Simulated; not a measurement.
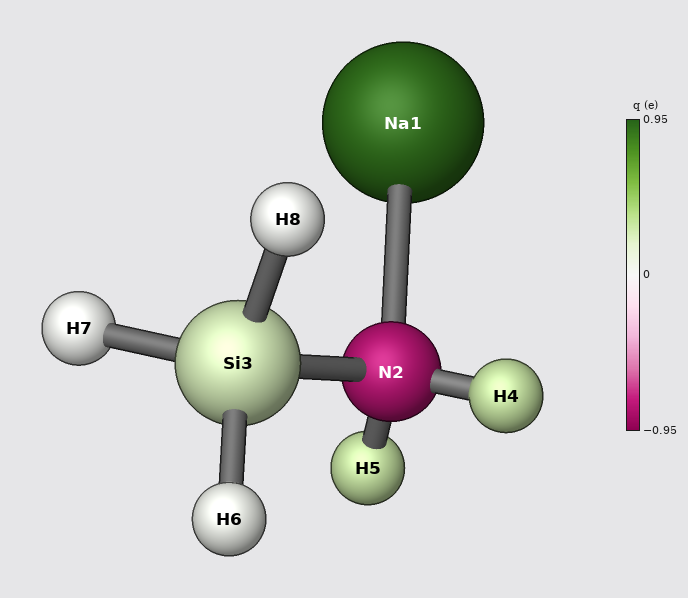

Atoms are coloured by their Mulliken charges. Charge +1, singlet. The computed structure is the end point of a PBE0-D4/def2-TZVP optimisation. No frequency run is at hand to confirm it as a minimum. Level of theory: RKS PBE0-D4/def2-TZVP.

Give the Mulliken charges atom by atom.

| atom | value (e) |
| --- | --- |
| Na1 | 0.90 |
| N2 | −0.79 |
| Si3 | 0.24 |
| H4 | 0.29 |
| H5 | 0.29 |
| H6 | 0.04 |
| H7 | 0.02 |
| H8 | 0.02 |

Mulliken values depend strongly on the basis set and can even reverse the polarity of a bond.

Run time: the PBE0-D4/def2-TZVP run behind this (8 atoms in its input) took 34 s of wall time on 2 threads of AMD EPYC 9R45. The host was shared, and the program was a development build.
